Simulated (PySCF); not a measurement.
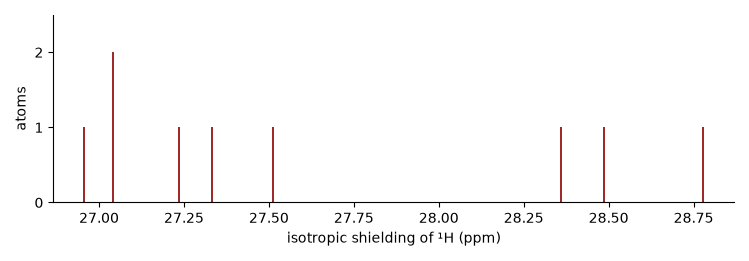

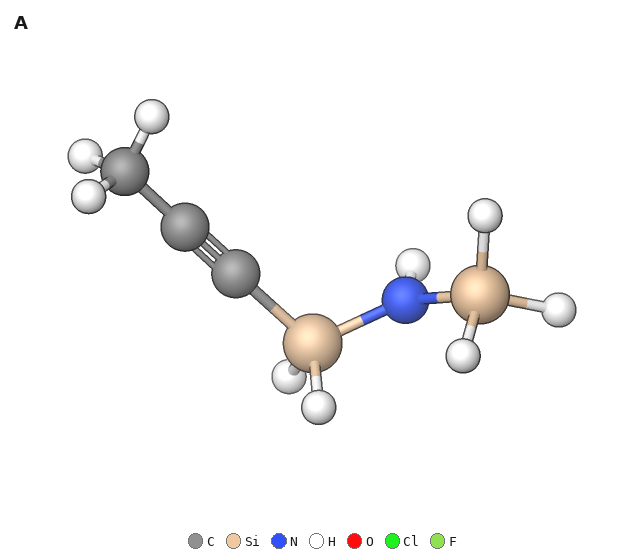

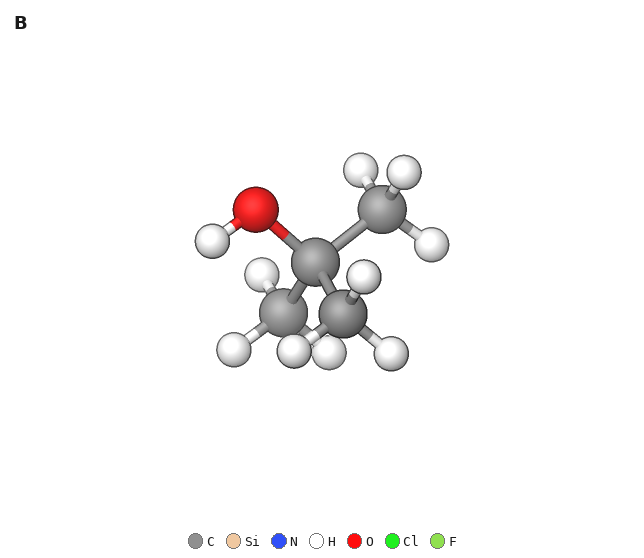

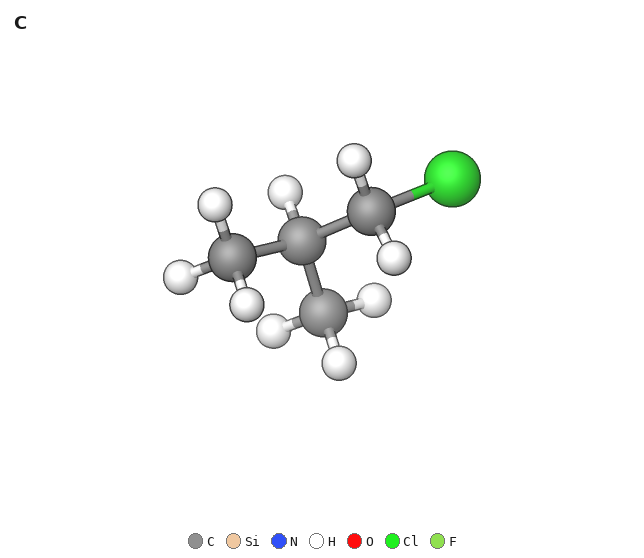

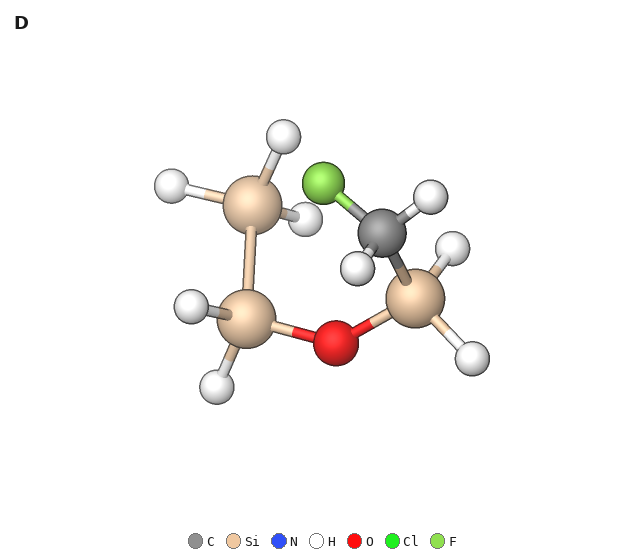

The sticks are computed shieldings of one of the molecules, for one fixed geometry (PBE0-D3(BJ)/def2-SVP) with near-equal lines merged to their mean. Low shielding means a high chemical shift. Method: GIAO WP04/pcSseg-1 NMR shielding, non-relativistic, gas phase (PySCF 2.14.0).

### Which molecule gives this pattern?

D, `FC[SiH2]O[SiH2][SiH3]`. Its 9 H atoms give lines at 26.96, 27.04 (2 atoms), 27.24, 27.33, 27.51, 28.36, 28.49, 28.78 ppm.

Time and hardware: 4 timed runs behind this (WP04/pcSseg-1 NMR shielding; inputs of 14 to 15 atoms) took 11 to 20 s of wall time each, on one thread (processor not recorded).
